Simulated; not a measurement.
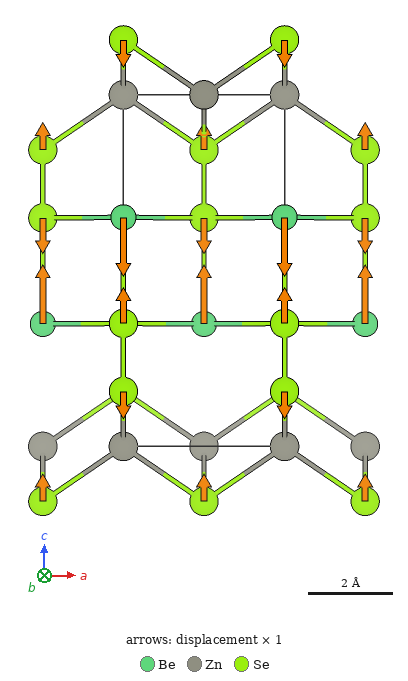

A relaxation of solid BeZnSe$_{2}$ (a generated structure, set up in P4/nmm) (coarse preliminary run). The starting structure is drawn; orange arrows show the displacements (the part carried along by the change of the cell is left out), at their true length.

A ball-and-stick model of the cell of the calculation, seen along the b axis.

Theory: DFT PBE, scalar-relativistic, plane waves, PAW. Set-up: plane-wave cutoff 420 eV; k-point mesh 4 × 4 × 2; occupations gaussian; smearing width 0.1 eV; no spin polarisation; cell and atoms relaxed; force threshold 0.04 eV/Å; at most 70 steps.

### Which element moves most?

Beryllium: up to 1.44 Å, against 0.88 Å for selenium.

### What did the optimiser do to the structure, and how much energy did it gain?

The energy falls by 28.140 eV per cell of the calculation in 21 accepted moves (24 points after the start). Largest force component: 43 eV/Å at the start, 0.015 eV/Å at the end. The pressure goes from 75.27 to 0.02 GPa. At 3 points the geometry stayed and the basis and grid were re-selected for the new cell (energy shift of 0.667 eV per cell of the calculation at most each time). The largest moves relative to the cell, 1.44 Å, are those of Be atoms. Largest moves by element: Be 1.44 Å, Se 0.88 Å. Zn stays in place. The volume changes by +63.0 %, with a = b 3.876 → 3.739 Å (−3.5 %), c 8.452 → 14.801 Å (+75.1 %). Near-neighbour distances that change, for instance: Se–Se 1.635 → 4.421 Å, Be–Se 2.550 → 2.148 Å, Se–Zn 2.346 → 2.485 Å, Be–Se 2.741 → 2.698 Å. Near contacts open: Se–Se (1.63 → 4.42 Å). Among the angles between lasting bonds that change: Se–Zn–Se 111.4° → 97.6°, Zn–Se–Zn 111.4° → 97.6°, Se–Zn–Se 108.5° → 115.7°. The space group stays P4/nmm (No. 129).

Time and hardware: the PBE cell relaxation behind this (8 atoms in its input) took 3.3 min (wall time) on one thread of Intel Xeon Platinum 8488C (Sapphire Rapids), with a peak memory of 0.55 GiB. Launch command: `dft run input.yaml --threads 1 --pin off --max-ram 2560MiB --backend cpu --events-out ev --progress --plain --runs-dir out`. The host was shared, so the time is rough. The program was a development build.
